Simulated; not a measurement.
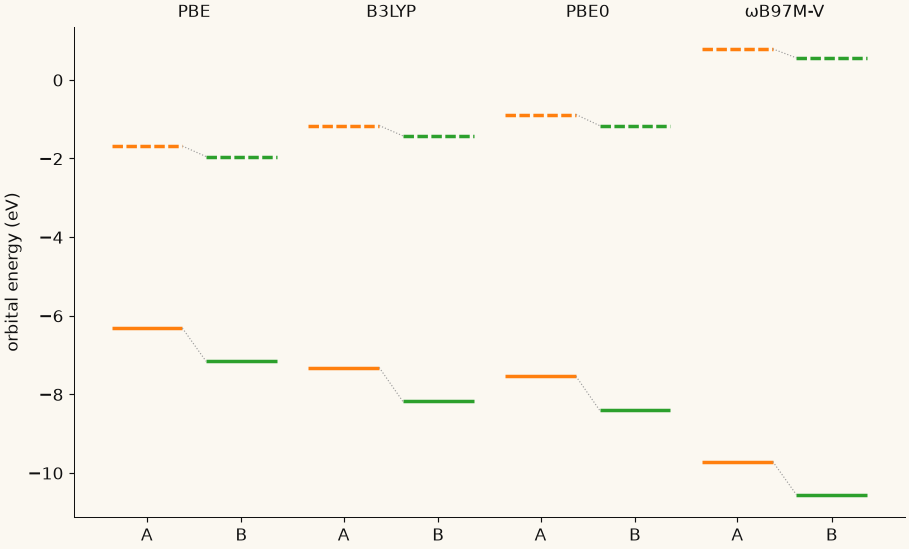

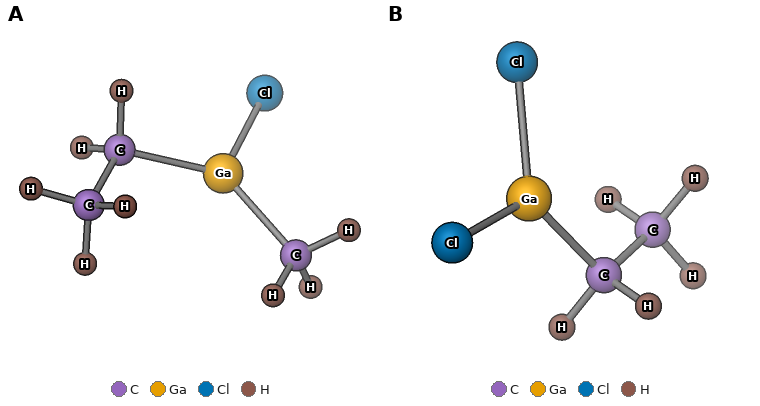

One change: A, C₃H₈ClGa (SMILES C[CH2][Ga]([CH3])[Cl]), becomes B, C₂H₅Cl₂Ga (SMILES C[CH2][Ga]([Cl])[Cl]). CH₃ on Ga is replaced by Cl. HOMO (solid) and LUMO (dashed) computed in def2-TZVPP at PBE0-D4/def2-TZVP geometries, both minima by their frequencies, gas phase. Empty levels above zero depend strongly on the basis.

What does the change do to HOMO and LUMO?

Answer. PBE: the HOMO falls by 0.84 eV, the LUMO falls by 0.27 eV, and the separation goes from 4.63 to 5.21 eV. B3LYP: the HOMO falls by 0.86 eV, the LUMO falls by 0.26 eV, and the separation goes from 6.16 to 6.76 eV. PBE0: the HOMO falls by 0.86 eV, the LUMO falls by 0.28 eV, and the separation goes from 6.66 to 7.24 eV. ωB97M-V: the HOMO falls by 0.84 eV, the LUMO falls by 0.23 eV, and the separation goes from 10.50 to 11.12 eV.

Do the functionals agree on the effect?

Answer. They agree on the direction for both levels; the HOMO shift lies between −0.86 and −0.84 eV and the LUMO shift between −0.28 and −0.23 eV, while the separations themselves differ by up to 5.9 eV between functionals.

Note: one conformer of each flexible molecule.
